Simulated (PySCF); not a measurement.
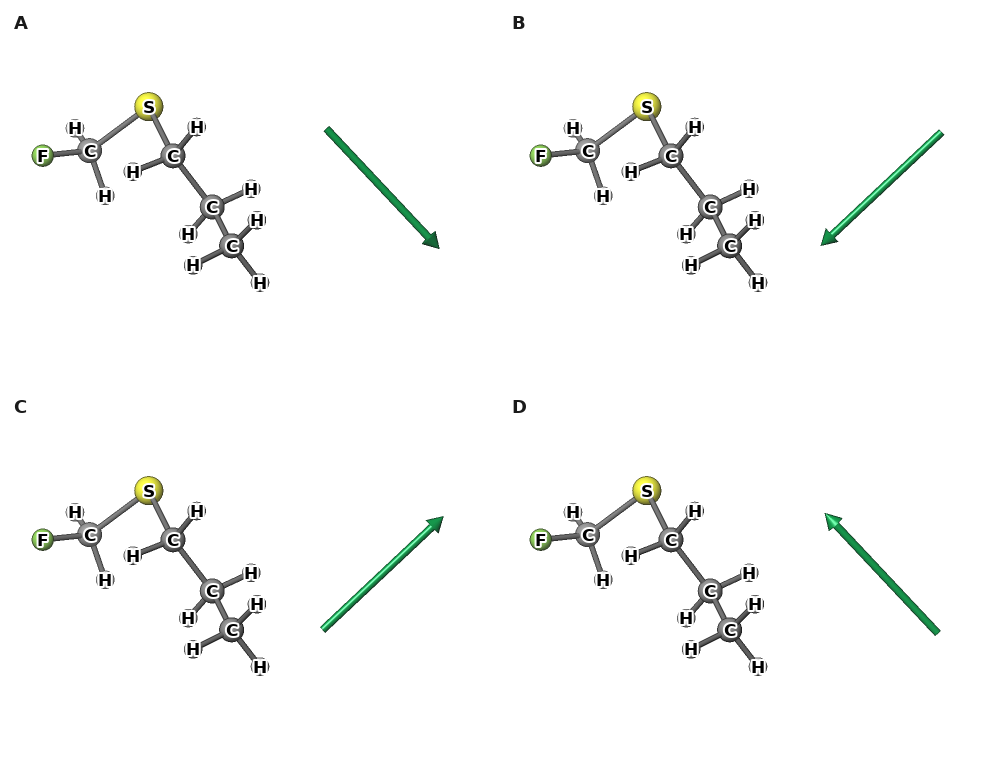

The same molecule four times, each with an arrow. Computed geometry: PBE0-D3(BJ)/def2-SVP optimisation. No frequency run is at hand to confirm it as a minimum. Level of theory: BHandHLYP/def2-SVPD, gas phase (PySCF 2.14.0).

Which arrow points along the dipole moment, from the negative to the positive end?

Answer. A. The dipole moment is 1.98 D.

Cost: the TDDFT BHandHLYP/def2-SVPD run behind this (15 atoms in its input) took 37 s (wall time) on one thread (processor not recorded).
